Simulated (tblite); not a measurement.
Run report: C₃H₁₃NOSi₃, geometry relaxation

- system: C₃H₁₃NOSi₃, SMILES CC[Si@]1(O)C[SiH2]N1[SiH3]
- method: GFN2-xTB geometry optimisation, gas phase (tblite 0.8.0)

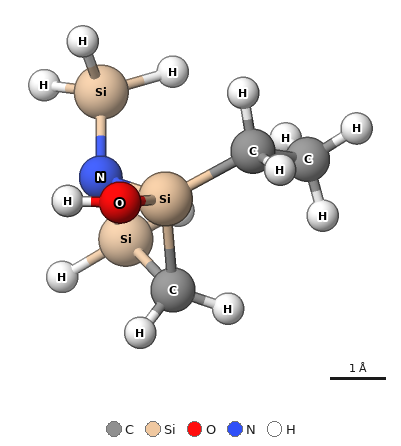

**Figure 1.** The structure as given in the input (ball-and-stick view, seen at a tilt).

The input:
```
{"job": {"xc": "GFN2-xTB", "basis": "xTB", "kind": "relax"}, "charge": 0, "multiplicity": 1}
C      1.577600     1.732500     0.193100
C      1.306500     0.524300     1.065500
Si     0.393100    -0.915900     0.381000
O      0.481600    -2.283100     1.271500
C      0.758900    -1.190200    -1.454600
Si    -0.992500    -0.465100    -1.667700
N     -1.238900    -0.836300    -0.038400
Si    -2.170300     0.307900     0.755400
H      0.644500     2.208700    -0.129900
H      2.141300     1.469800    -0.694100
H      2.142900     2.481100     0.747600
H      0.815600     0.858100     1.995500
H      2.286700     0.148400     1.408300
H     -0.314900    -2.838600     1.253600
H      1.561400    -0.581400    -1.887900
H      0.844600    -2.235600    -1.741700
H     -1.877300    -1.259700    -2.530000
H     -0.956800     0.986800    -1.940500
H     -2.268800    -0.058700     2.189100
H     -1.598800     1.666700     0.642300
H     -3.545300     0.297200     0.181400
```

The first line tells a small driver script what to run in tblite; the rest is the geometry in Å.

Launched with:
```bash
OMP_NUM_THREADS=1 python <driver script> task.json out
```

What the program printed:
```
step      E/eV     max force
  0    -688.10812    2.936
  1    -688.42748    1.406
  2    -688.51497    0.816
  3    -688.56983    0.805
  4    -688.61778    0.722
  5    -688.66279    0.540
  6    -688.70105    0.534
  7    -688.73569    0.473
  8    -688.77023    0.547
  9    -688.80911    0.484
 10    -688.84630    0.343
 11    -688.87605    0.342
 12    -688.89755    0.408
 13    -688.91576    0.379
 14    -688.93133    0.257
 15    -688.94265    0.230
 16    -688.95147    0.191
 17    -688.95865    0.172
 18    -688.96448    0.130
 19    -688.96961    0.133
 20    -688.97444    0.159
 21    -688.97918    0.186
 22    -688.98334    0.137
 23    -688.98641    0.136
 24    -688.98872    0.107
 25    -688.99076    0.109
 26    -688.99262    0.084
 27    -688.99428    0.102
 28    -688.99597    0.109
 29    -688.99807    0.116
 30    -689.00060    0.126
 31    -689.00287    0.114
 32    -689.00447    0.078
 33    -689.00574    0.093
 34    -689.00718    0.119
 35    -689.00887    0.098
 36    -689.01039    0.089
 37    -689.01144    0.065
 38    -689.01221    0.084
 39    -689.01294    0.092
 40    -689.01361    0.062
 41    -689.01408    0.056
 42    -689.01438    0.036
 43    -689.01466    0.051
 44    -689.01512    0.059
 45    -689.01566    0.057
 46    -689.01612    0.040
 47    -689.01639    0.033
 48    -689.01660    0.031
 49    -689.01688    0.039
 50    -689.01731    0.044
 51    -689.01782    0.045
 52    -689.01823    0.038
 53    -689.01850    0.030
 54    -689.01872    0.030
 55    -689.01899    0.038
 56    -689.01929    0.042
 57    -689.01955    0.033
 58    -689.01980    0.037
 59    -689.02011    0.040
 60    -689.02053    0.057
 61    -689.02096    0.059
 62    -689.02123    0.036
 63    -689.02136    0.027
 64    -689.02146    0.022
 65    -689.02157    0.025
 66    -689.02168    0.025
 67    -689.02177    0.025
 68    -689.02183    0.025
 69    -689.02189    0.021
 70    -689.02196    0.022
 71    -689.02202    0.016
 72    -689.02206    0.016
 73    -689.02211    0.017
 74    -689.02216    0.018
 75    -689.02223    0.018
 76    -689.02230    0.024
 77    -689.02240    0.029
 78    -689.02251    0.028
 79    -689.02262    0.032
 80    -689.02272    0.024
 81    -689.02279    0.016
 82    -689.02286    0.021
 83    -689.02293    0.021
 84    -689.02298    0.019
 85    -689.02301    0.012
 86    -689.02305    0.013
 87    -689.02310    0.020
 88    -689.02315    0.019
 89    -689.02319    0.013
 90    -689.02323    0.013
 91    -689.02326    0.014
 92    -689.02331    0.016
 93    -689.02334    0.014
 94    -689.02337    0.009
 95    -689.02339    0.007
 96    -689.02340    0.010
 97    -689.02342    0.012
 98    -689.02344    0.010
 99    -689.02346    0.010
100    -689.02348    0.007
101    -689.02349    0.008
102    -689.02350    0.009
103    -689.02351    0.009
104    -689.02353    0.007
105    -689.02354    0.009
106    -689.02355    0.008
107    -689.02355    0.005
108    -689.02356    0.005
109    -689.02357    0.006
110    -689.02358    0.009
111    -689.02359    0.009
112    -689.02360    0.009
113    -689.02362    0.011
114    -689.02363    0.012
115    -689.02365    0.014
116    -689.02368    0.016
117    -689.02371    0.015
118    -689.02373    0.014
119    -689.02375    0.010
120    -689.02377    0.013
121    -689.02380    0.012
122    -689.02383    0.016
123    -689.02387    0.017
124    -689.02390    0.013
125    -689.02393    0.012
126    -689.02396    0.012
127    -689.02399    0.013
128    -689.02401    0.010
129    -689.02403    0.010
130    -689.02405    0.013
131    -689.02407    0.011
132    -689.02409    0.010
133    -689.02411    0.012
134    -689.02413    0.014
135    -689.02415    0.018
136    -689.02417    0.013
137    -689.02418    0.008
138    -689.02418    0.008
139    -689.02419    0.008
140    -689.02420    0.012
141    -689.02421    0.011
142    -689.02422    0.006
143    -689.02422    0.004
144    -689.02423    0.005
145    -689.02423    0.006
146    -689.02423    0.005
147    -689.02424    0.003
148    -689.02424    0.002
```

Trajectory as extended XYZ (Å, eV, eV/Å), 5 of the 12 frames kept, from step=0 to step=148:
```
21
Properties=species:S:1:pos:R:3:forces:R:3 step=0 energy=-688.10812
C     1.5776    1.7325    0.1931   -0.4210   0.3660  -0.2200
C     1.3065    0.5243    1.0655    1.0480   0.6470   1.5890
Si    0.3931   -0.9159    0.3810    2.0450  -1.9190   0.0870
O     0.4816   -2.2831    1.2715   -0.3290  -0.3110   0.3720
C     0.7589   -1.1902   -1.4546    0.2790   0.5090  -0.4860
Si   -0.9925   -0.4651   -1.6677    0.4110  -0.0840  -2.9060
N    -1.2389   -0.8363   -0.0384   -1.9110  -0.0390   0.5980
Si   -2.1703    0.3079    0.7554   -2.0650   1.1420   1.5510
H     0.6445    2.2087   -0.1299    0.1520  -0.1400   0.0340
H     2.1413    1.4698   -0.6941    0.0590  -0.0800  -0.0780
H     2.1429    2.4811    0.7476    0.0300  -0.0440  -0.0030
H     0.8156    0.8581    1.9955    0.0420  -0.0270  -0.2720
H     2.2867    0.1484    1.4083   -0.2680   0.0350  -0.0940
H    -0.3149   -2.8386    1.2536    0.6040   0.3640   0.0540
H     1.5614   -0.5814   -1.8879   -0.1680  -0.5520  -0.0130
H     0.8446   -2.2356   -1.7417    0.1720   0.2620  -0.1050
H    -1.8773   -1.2597   -2.5300   -0.0370   0.2150   0.1760
H    -0.9568    0.9868   -1.9405   -0.0710  -0.2890  -0.1180
H    -2.2688   -0.0587    2.1891    0.1270   0.0500  -0.3020
H    -1.5988    1.6667    0.6423   -0.1730  -0.0990   0.0670
H    -3.5453    0.2972    0.1814    0.4730  -0.0070   0.0710
21
Properties=species:S:1:pos:R:3:forces:R:3 step=40 energy=-689.01361
C     1.6278    1.7054    0.2725    0.0080  -0.0050   0.0080
C     1.4770    0.4846    1.1744    0.0220   0.0440  -0.0050
Si    0.4626   -0.8752    0.3392   -0.0110   0.0460   0.0300
O     0.4110   -2.1280    1.3801    0.0540   0.0110   0.0120
C     0.7472   -1.2378   -1.5128   -0.0380   0.0080  -0.0480
Si   -0.9650   -0.4651   -1.8635   -0.0260   0.0000  -0.0140
N    -1.1427   -0.3058   -0.1303   -0.0030   0.0140  -0.0150
Si   -2.3512    0.4402    0.8502   -0.0050  -0.0350   0.0000
H     0.6508    2.0508   -0.0614    0.0310  -0.0050   0.0350
H     2.2149    1.4582   -0.6099   -0.0050   0.0170   0.0260
H     2.1236    2.5223    0.7968   -0.0080  -0.0310  -0.0160
H     0.9724    0.7788    2.0951    0.0130  -0.0170  -0.0100
H     2.4604    0.1128    1.4593   -0.0120   0.0030  -0.0070
H    -0.1511   -2.8730    1.1864   -0.0410  -0.0270   0.0110
H     1.5872   -0.7299   -1.9732   -0.0010  -0.0030  -0.0160
H     0.8303   -2.2883   -1.7718    0.0140  -0.0220   0.0060
H    -1.9952   -1.3454   -2.4158    0.0140  -0.0240  -0.0050
H    -0.9334    0.8175   -2.5677    0.0090   0.0070   0.0060
H    -2.2831   -0.2037    2.1635   -0.0260   0.0040   0.0200
H    -2.1079    1.8833    0.9893    0.0030   0.0180  -0.0080
H    -3.6446    0.2150    0.1992    0.0090  -0.0050  -0.0100
21
Properties=species:S:1:pos:R:3:forces:R:3 step=80 energy=-689.02272
C     1.6818    1.7428    0.3269   -0.0100   0.0000   0.0000
C     1.5303    0.4796    1.1636    0.0020  -0.0060  -0.0010
Si    0.4659   -0.8377    0.3196    0.0040   0.0000   0.0020
O     0.4183   -2.0776    1.3786    0.0040  -0.0080  -0.0080
C     0.7292   -1.2365   -1.5328   -0.0120   0.0050   0.0030
Si   -1.0039   -0.5099   -1.8749    0.0170  -0.0070  -0.0150
N    -1.1494   -0.2919   -0.1445    0.0120   0.0030   0.0010
Si   -2.3890    0.4246    0.8185    0.0010   0.0000   0.0020
H     0.7042    2.1455    0.0741   -0.0120   0.0080  -0.0040
H     2.2092    1.5282   -0.5997   -0.0010   0.0080   0.0020
H     2.2388    2.5047    0.8705    0.0090   0.0000  -0.0110
H     1.0719    0.7333    2.1194    0.0070  -0.0070  -0.0010
H     2.5144    0.0701    1.3873   -0.0020  -0.0060   0.0110
H    -0.2049   -2.7878    1.2473   -0.0020   0.0010  -0.0040
H     1.5481   -0.7201   -2.0226   -0.0100  -0.0110   0.0120
H     0.8375   -2.2925   -1.7628   -0.0010   0.0160   0.0030
H    -2.0169   -1.4365   -2.3842    0.0130   0.0030   0.0040
H    -1.0085    0.7553   -2.6109   -0.0080  -0.0070  -0.0010
H    -2.3638   -0.2240    2.1324    0.0000   0.0060   0.0040
H    -2.1662    1.8709    0.9681   -0.0060  -0.0080   0.0000
H    -3.6560    0.1764    0.1255   -0.0040   0.0110   0.0020
21
Properties=species:S:1:pos:R:3:forces:R:3 step=107 energy=-689.02355
C     1.6766    1.7441    0.3355   -0.0020  -0.0010   0.0020
C     1.5386    0.4747    1.1659   -0.0010  -0.0040  -0.0020
Si    0.4651   -0.8347    0.3225   -0.0020  -0.0020  -0.0030
O     0.4087   -2.0831    1.3712    0.0010   0.0020  -0.0040
C     0.7355   -1.2290   -1.5291    0.0000  -0.0010  -0.0010
Si   -1.0030   -0.5215   -1.8756    0.0020   0.0000   0.0020
N    -1.1468   -0.2836   -0.1469   -0.0010  -0.0040   0.0030
Si   -2.3893    0.4336    0.8125    0.0010   0.0010  -0.0010
H     0.6962    2.1639    0.1239   -0.0040   0.0000  -0.0010
H     2.1646    1.5311   -0.6128   -0.0010   0.0020   0.0000
H     2.2669    2.4925    0.8621   -0.0010   0.0030   0.0030
H     1.0961    0.7197    2.1311    0.0040   0.0020   0.0000
H     2.5255    0.0622    1.3710    0.0030   0.0000   0.0030
H    -0.2227   -2.7846    1.2324    0.0010  -0.0020   0.0010
H     1.5507   -0.7037   -2.0146    0.0000   0.0010   0.0020
H     0.8562   -2.2826   -1.7614   -0.0010  -0.0020   0.0010
H    -1.9979   -1.4748   -2.3704   -0.0030   0.0010   0.0000
H    -1.0364    0.7342   -2.6253    0.0010  -0.0010  -0.0040
H    -2.3705   -0.2125    2.1278    0.0010   0.0020   0.0000
H    -2.1668    1.8794    0.9628    0.0020   0.0010   0.0000
H    -3.6562    0.1916    0.1172   -0.0010   0.0010  -0.0020
21
Properties=species:S:1:pos:R:3:forces:R:3 step=148 energy=-689.02424
C     1.6381    1.7567    0.3675   -0.0010  -0.0010   0.0010
C     1.5487    0.4610    1.1632    0.0010   0.0000   0.0000
Si    0.4711   -0.8425    0.3159   -0.0010   0.0020   0.0010
O     0.4123   -2.0919    1.3633    0.0000   0.0000  -0.0010
C     0.7369   -1.2448   -1.5345    0.0000   0.0000   0.0000
Si   -1.0061   -0.5473   -1.8789    0.0020   0.0000  -0.0010
N    -1.1388   -0.2840   -0.1528    0.0010   0.0000  -0.0010
Si   -2.3664    0.4684    0.7988    0.0010  -0.0010  -0.0020
H     0.6437    2.1609    0.1940    0.0010   0.0010   0.0010
H     2.1049    1.5825   -0.5993   -0.0020   0.0000   0.0010
H     2.2262    2.5022    0.9012   -0.0010  -0.0010  -0.0020
H     1.1332    0.6696    2.1487   -0.0010   0.0000  -0.0010
H     2.5488    0.0612    1.3257    0.0010   0.0010   0.0000
H    -0.2092   -2.8007    1.2167   -0.0010   0.0000   0.0010
H     1.5465   -0.7148   -2.0243    0.0000   0.0000   0.0000
H     0.8653   -2.2984   -1.7627   -0.0010   0.0000   0.0000
H    -2.0023   -1.5114   -2.3507    0.0000   0.0020   0.0010
H    -1.0484    0.6944   -2.6511    0.0010  -0.0010   0.0010
H    -2.3615   -0.1619    2.1217    0.0020   0.0000   0.0000
H    -2.1149    1.9114    0.9332    0.0000   0.0000   0.0010
H    -3.6371    0.2462    0.1039   -0.0010  -0.0010   0.0000
```

Key numbers:

- outcome: converged
- total energy: −689.0242 eV
- hardware: 1 CPU thread, shared host
- wall time: 1.3 s
- peak memory: 0.18 GiB

Hardware used: one thread of Arm Neoverse V2. The machine was shared with other jobs.
